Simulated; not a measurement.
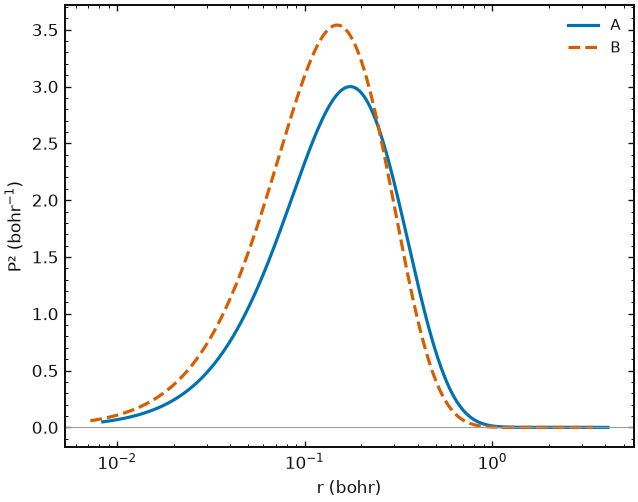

Two nuclei with the same 2 electrons, 1s2, were computed: C⁴⁺; N⁵⁺. The calculation used the in-house radial solver at this level: scalar-relativistic Kohn-Sham, LDA (Slater exchange, Perdew-Wang correlation), spin-unpolarised, spherical densities, finite nucleus.

The plot shows P² of the 1s orbital in both runs (large components where relativistic).

**Which curve belongs to which run?**

A is C⁴⁺ (⟨r⟩ = 0.269 bohr, eigenvalue −354.8 eV); B is N⁵⁺ (⟨r⟩ = 0.228 bohr, eigenvalue −507.7 eV). The larger nuclear charge pulls the orbital in.

Of two timed runs behind this, the shorter took 0.28 s of wall time and the longer 0.32 s, on one thread (processor not recorded).
